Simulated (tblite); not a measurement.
Geometry relaxation of C3H12PSi2 (part 4 of 4)

The same run, continued: C3H12PSi2, multiplicity 2; GFN2-xTB geometry optimisation, gas phase (tblite 0.8.0). It belongs to a series of runs on one base structure; here: H added to sp2 C.

Geometry of the input (Å):
```
C  -3.0020  -0.4255  0.8331
C  -1.8672  -0.0840  -0.0679
C  -0.5522  -0.7326  0.4385
Si 0.9541  -0.3696  -0.6165
Si 1.5260  1.8511  -0.4385
P  2.6156  -1.6735  0.1228
H  -3.8590  0.2526  0.8894
H  -3.1029  -1.4088  1.2683
H  -1.7577  0.9992  -0.0968
H  -2.1018  -0.4296  -1.0692
H  -0.3658  -0.4083  1.4636
H  -0.7008  -1.8207  0.4772
H  0.6894  -0.7537  -2.0124
H  1.8132  2.1997  0.9697
H  0.4080  2.7153  -0.9310
H  2.7407  2.1375  -1.2414
H  2.8889  -0.9711  1.3296
H  3.6648  -1.0718  -0.6100
```

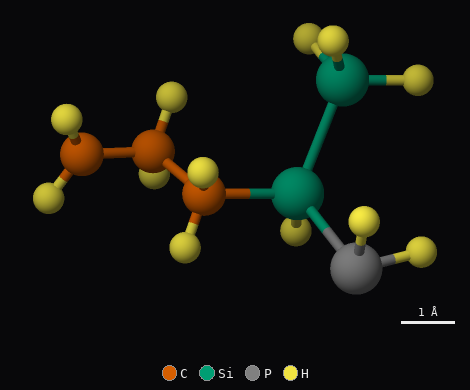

*The geometry at step 147 of the log (ball-and-stick view, seen at a tilt).*

Trajectory as extended XYZ, continued
```
18
Properties=species:S:1:pos:R:3:forces:R:3 step=133 energy=-500.96022
C    -3.0094   -0.4223    0.7647    0.0070  -0.0080  -0.0160
C    -1.8539   -0.0910   -0.0781    0.0150   0.0070  -0.0050
C    -0.5766   -0.7721    0.4685    0.0040   0.0030   0.0000
Si    0.9707   -0.3548   -0.5772   -0.0020  -0.0020   0.0100
Si    1.4788    1.9249   -0.5094   -0.0060   0.0000  -0.0020
P     2.5819   -1.7295    0.1964   -0.0010   0.0030  -0.0030
H    -3.2087    0.1416    1.6560    0.0030  -0.0100  -0.0030
H    -3.5225   -1.3559    0.6328    0.0010   0.0120   0.0070
H    -1.6832    0.9881   -0.0982   -0.0040   0.0130   0.0060
H    -2.0053   -0.4370   -1.1030   -0.0150  -0.0020   0.0020
H    -0.4290   -0.4583    1.5045   -0.0010  -0.0050   0.0010
H    -0.7356   -1.8525    0.4914    0.0030   0.0060   0.0020
H     0.7171   -0.8599   -1.9434    0.0030  -0.0030   0.0010
H     1.5849    2.4150    0.8703   -0.0080   0.0020  -0.0020
H     0.4596    2.7397   -1.1752    0.0030  -0.0040   0.0020
H     2.7607    2.2268   -1.1537   -0.0060  -0.0060   0.0000
H     2.8771   -0.9610    1.3075    0.0010  -0.0060  -0.0010
H     3.5844   -1.1355   -0.5456    0.0040  -0.0020   0.0010
18
Properties=species:S:1:pos:R:3:forces:R:3 step=136 energy=-500.96050
C    -3.0062   -0.4241    0.7698   -0.0030   0.0100  -0.0060
C    -1.8507   -0.0840   -0.0695    0.0090   0.0050   0.0000
C    -0.5750   -0.7779    0.4640    0.0070   0.0090   0.0030
Si    0.9720   -0.3561   -0.5797    0.0010   0.0050  -0.0050
Si    1.4762    1.9261   -0.5162   -0.0110  -0.0100  -0.0120
P     2.5808   -1.7298    0.2002    0.0080   0.0110   0.0020
H    -3.2080    0.1275    1.6685    0.0160  -0.0090  -0.0110
H    -3.5278   -1.3499    0.6202    0.0010  -0.0020   0.0030
H    -1.6744    0.9948   -0.0725   -0.0130   0.0040   0.0000
H    -2.0077   -0.4140   -1.0990   -0.0010   0.0050   0.0060
H    -0.4206   -0.4754    1.5021   -0.0080  -0.0010   0.0170
H    -0.7383   -1.8576    0.4780    0.0000   0.0020  -0.0070
H     0.7215   -0.8629   -1.9462    0.0040   0.0010   0.0050
H     1.5633    2.4298    0.8598   -0.0020  -0.0040  -0.0010
H     0.4630    2.7350   -1.1987    0.0070  -0.0070  -0.0010
H     2.7653    2.2210   -1.1504   -0.0140  -0.0020   0.0080
H     2.8693   -0.9602    1.3127    0.0000  -0.0120  -0.0010
H     3.5887   -1.1359   -0.5348   -0.0010  -0.0030  -0.0020
18
Properties=species:S:1:pos:R:3:forces:R:3 step=140 energy=-500.96085
C    -3.0017   -0.4237    0.7688   -0.0170   0.0070   0.0170
C    -1.8451   -0.0749   -0.0654   -0.0110  -0.0030   0.0050
C    -0.5708   -0.7757    0.4637   -0.0130   0.0020   0.0090
Si    0.9752   -0.3604   -0.5837   -0.0080  -0.0020   0.0120
Si    1.4671    1.9222   -0.5219   -0.0010   0.0020   0.0160
P     2.5837   -1.7318    0.2008   -0.0120  -0.0110  -0.0080
H    -3.2013    0.1163    1.6754    0.0150  -0.0160  -0.0180
H    -3.5258   -1.3468    0.6077    0.0120   0.0140   0.0040
H    -1.6694    1.0040   -0.0561   -0.0030  -0.0010  -0.0010
H    -2.0059   -0.3928   -1.0980    0.0240  -0.0020  -0.0010
H    -0.4159   -0.4761    1.5030    0.0010  -0.0070  -0.0040
H    -0.7384   -1.8551    0.4755   -0.0030   0.0130  -0.0070
H     0.7204   -0.8731   -1.9464    0.0070  -0.0010  -0.0060
H     1.5389    2.4288    0.8547    0.0020  -0.0090  -0.0100
H     0.4596    2.7299   -1.2118   -0.0100  -0.0020  -0.0140
H     2.7599    2.2192   -1.1449    0.0060   0.0060   0.0010
H     2.8648   -0.9644    1.3154    0.0090   0.0020   0.0110
H     3.5958   -1.1392   -0.5285    0.0030   0.0090  -0.0050
18
Properties=species:S:1:pos:R:3:forces:R:3 step=144 energy=-500.96135
C    -2.9994   -0.4243    0.7755    0.0020   0.0020  -0.0060
C    -1.8409   -0.0590   -0.0487    0.0070   0.0060  -0.0070
C    -0.5698   -0.7801    0.4596   -0.0040  -0.0040  -0.0050
Si    0.9760   -0.3632   -0.5877    0.0030   0.0000   0.0100
Si    1.4589    1.9217   -0.5372   -0.0030   0.0110  -0.0110
P     2.5826   -1.7312    0.2068    0.0070  -0.0020   0.0050
H    -3.1905    0.0890    1.6984    0.0000  -0.0140   0.0020
H    -3.5295   -1.3378    0.5846   -0.0010   0.0080   0.0150
H    -1.6610    1.0186   -0.0108    0.0050   0.0040  -0.0020
H    -2.0007   -0.3490   -1.0895    0.0100   0.0030  -0.0030
H    -0.4052   -0.5084    1.5050   -0.0080   0.0010  -0.0060
H    -0.7467   -1.8575    0.4443   -0.0080  -0.0090   0.0090
H     0.7318   -0.8899   -1.9478   -0.0020   0.0130   0.0030
H     1.4969    2.4460    0.8331    0.0030  -0.0090   0.0070
H     0.4665    2.7208   -1.2597   -0.0040  -0.0140  -0.0090
H     2.7651    2.2168   -1.1338    0.0020   0.0020   0.0050
H     2.8557   -0.9698    1.3288    0.0020  -0.0030  -0.0120
H     3.6014   -1.1362   -0.5126   -0.0110   0.0060   0.0050
18
Properties=species:S:1:pos:R:3:forces:R:3 step=147 energy=-500.96166
C    -2.9961   -0.4235    0.7765   -0.0040   0.0090   0.0000
C    -1.8366   -0.0508   -0.0427   -0.0020  -0.0070   0.0030
C    -0.5700   -0.7828    0.4581    0.0220  -0.0090  -0.0040
Si    0.9768   -0.3653   -0.5860    0.0160   0.0160  -0.0170
Si    1.4516    1.9235   -0.5454    0.0060  -0.0240  -0.0020
P     2.5829   -1.7335    0.2103   -0.0030   0.0050  -0.0010
H    -3.1777    0.0702    1.7117    0.0000  -0.0020   0.0090
H    -3.5347   -1.3287    0.5724   -0.0010  -0.0060  -0.0010
H    -1.6541    1.0257    0.0102    0.0100   0.0060  -0.0060
H    -1.9937   -0.3278   -1.0869   -0.0080   0.0080  -0.0170
H    -0.4023   -0.5223    1.5051   -0.0080   0.0110   0.0200
H    -0.7506   -1.8590    0.4337   -0.0190  -0.0210   0.0040
H     0.7345   -0.8912   -1.9475    0.0000   0.0110   0.0120
H     1.4745    2.4523    0.8236   -0.0020  -0.0010   0.0020
H     0.4662    2.7139   -1.2866   -0.0010  -0.0120  -0.0030
H     2.7658    2.2135   -1.1270   -0.0020   0.0080   0.0030
H     2.8510   -0.9721    1.3328    0.0040  -0.0010   0.0030
H     3.6037   -1.1359   -0.5036   -0.0090   0.0070  -0.0030
18
Properties=species:S:1:pos:R:3:forces:R:3 step=151 energy=-500.96195
C    -2.9947   -0.4215    0.7751    0.0100   0.0030  -0.0060
C    -1.8334   -0.0480   -0.0418    0.0060   0.0030  -0.0050
C    -0.5671   -0.7825    0.4595   -0.0150  -0.0020   0.0050
Si    0.9799   -0.3653   -0.5862   -0.0130  -0.0200   0.0140
Si    1.4468    1.9217   -0.5481    0.0060   0.0060   0.0030
P     2.5831   -1.7364    0.2101    0.0030   0.0090   0.0000
H    -3.1673    0.0594    1.7188    0.0010   0.0030   0.0060
H    -3.5399   -1.3211    0.5632    0.0020  -0.0020  -0.0050
H    -1.6494    1.0285    0.0140    0.0080  -0.0030   0.0010
H    -1.9889   -0.3199   -1.0880   -0.0110   0.0000   0.0010
H    -0.4007   -0.5194    1.5069   -0.0030  -0.0030  -0.0050
H    -0.7536   -1.8584    0.4368    0.0060   0.0030   0.0040
H     0.7356   -0.8910   -1.9459   -0.0020   0.0020  -0.0080
H     1.4610    2.4519    0.8207   -0.0040   0.0020  -0.0020
H     0.4610    2.7056   -1.2964    0.0050  -0.0130   0.0020
H     2.7624    2.2172   -1.1226    0.0040   0.0100  -0.0020
H     2.8523   -0.9771    1.3338   -0.0010  -0.0020   0.0040
H     3.6042   -1.1374   -0.5018   -0.0020   0.0040  -0.0080
18
Properties=species:S:1:pos:R:3:forces:R:3 step=154 energy=-500.96220
C    -2.9921   -0.4201    0.7789    0.0020   0.0020   0.0040
C    -1.8299   -0.0416   -0.0350   -0.0040   0.0100   0.0030
C    -0.5670   -0.7867    0.4580   -0.0120   0.0000  -0.0030
Si    0.9808   -0.3682   -0.5852   -0.0080  -0.0030  -0.0020
Si    1.4435    1.9204   -0.5557    0.0040   0.0040  -0.0090
P     2.5829   -1.7363    0.2147    0.0150   0.0040   0.0080
H    -3.1514    0.0341    1.7390    0.0120  -0.0020  -0.0220
H    -3.5526   -1.3046    0.5441    0.0000  -0.0010  -0.0020
H    -1.6401    1.0331    0.0356    0.0060   0.0000  -0.0040
H    -1.9884   -0.2984   -1.0850   -0.0050   0.0020   0.0220
H    -0.3970   -0.5336    1.5072   -0.0070  -0.0030  -0.0040
H    -0.7586   -1.8613    0.4260    0.0050  -0.0070   0.0050
H     0.7434   -0.8914   -1.9475   -0.0070  -0.0020   0.0000
H     1.4352    2.4629    0.8077   -0.0030   0.0040   0.0060
H     0.4644    2.6920   -1.3257    0.0080  -0.0120   0.0050
H     2.7659    2.2186   -1.1145   -0.0040   0.0050   0.0030
H     2.8481   -0.9785    1.3407   -0.0020  -0.0030  -0.0040
H     3.6039   -1.1341   -0.4947   -0.0010   0.0020  -0.0040
18
Properties=species:S:1:pos:R:3:forces:R:3 step=158 energy=-500.96238
C    -2.9899   -0.4186    0.7796    0.0030   0.0040   0.0000
C    -1.8274   -0.0330   -0.0298    0.0040  -0.0040   0.0010
C    -0.5684   -0.7889    0.4563    0.0030  -0.0020  -0.0010
Si    0.9806   -0.3727   -0.5862    0.0040   0.0000   0.0020
Si    1.4407    1.9168   -0.5617   -0.0010   0.0000   0.0060
P     2.5863   -1.7356    0.2176   -0.0020  -0.0020  -0.0050
H    -3.1419    0.0198    1.7475    0.0000   0.0070   0.0010
H    -3.5515   -1.2996    0.5346   -0.0020   0.0000  -0.0030
H    -1.6320    1.0400    0.0521   -0.0020  -0.0010   0.0020
H    -1.9880   -0.2772   -1.0818    0.0000  -0.0030  -0.0020
H    -0.3966   -0.5423    1.5067   -0.0010  -0.0050  -0.0020
H    -0.7641   -1.8628    0.4191   -0.0040   0.0020   0.0000
H     0.7451   -0.8972   -1.9483   -0.0070  -0.0050   0.0020
H     1.4144    2.4645    0.7998   -0.0020   0.0020   0.0000
H     0.4669    2.6802   -1.3452   -0.0010  -0.0030  -0.0020
H     2.7668    2.2206   -1.1073    0.0040   0.0010   0.0020
H     2.8448   -0.9792    1.3458    0.0030   0.0040  -0.0050
H     3.6053   -1.1286   -0.4905    0.0020   0.0040   0.0030
```

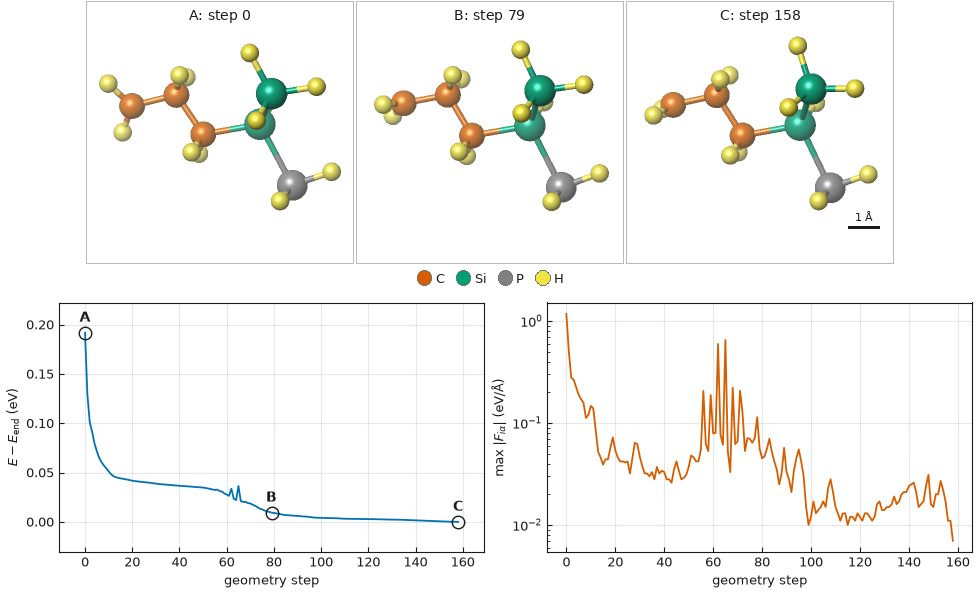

*Frames of the relaxation (ball-and-stick view, seen at a tilt) above the curves, on which the letters mark them (steps are counted from 0).*

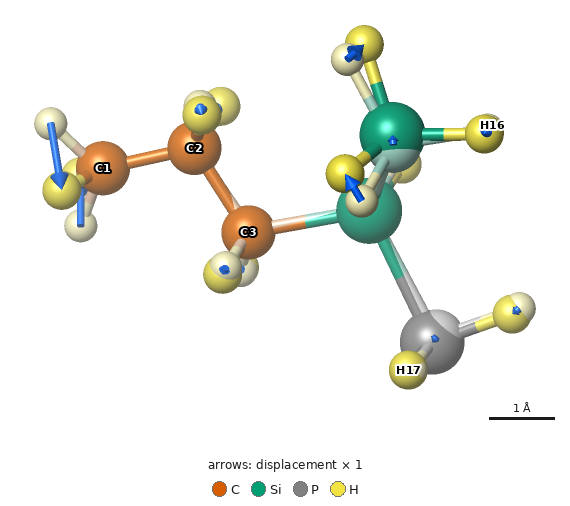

*Start (faint) and end (solid) with the displacements as blue arrows, at true length (ball-and-stick view, seen at a tilt). The two geometries are laid on each other by the best rigid fit.*

Over 158 geometry steps the energy falls by 0.192 eV. The largest force component goes from 1.2 to 0.007 eV/Å. The atom that moves furthest after the best rigid fit is H7 (1.15 Å). By element the largest moves are H 1.15 Å, Si 0.15 Å, P 0.11 Å, C 0.08 Å. Among the contacts that change: P6–H17 1.423 → 1.383 Å, C3–Si4 1.874 → 1.913 Å, Si4–Si5 2.300 → 2.335 Å, P6–H18 1.414 → 1.381 Å. Among the angles that change: Si5–Si4–P6 110.6° → 116.7°, P6–Si4–H13 107.1° → 103.1°, Si4–P6–H18 97.6° → 94.4°. (Atoms are counted from 1 in the order of the input.)

Run time: the GFN2-xTB geometry optimisation behind this (18 atoms in its input) took 1.1 s of wall time on one thread of Arm Neoverse V2, with a peak memory of 0.18 GiB. The host was shared with other jobs.
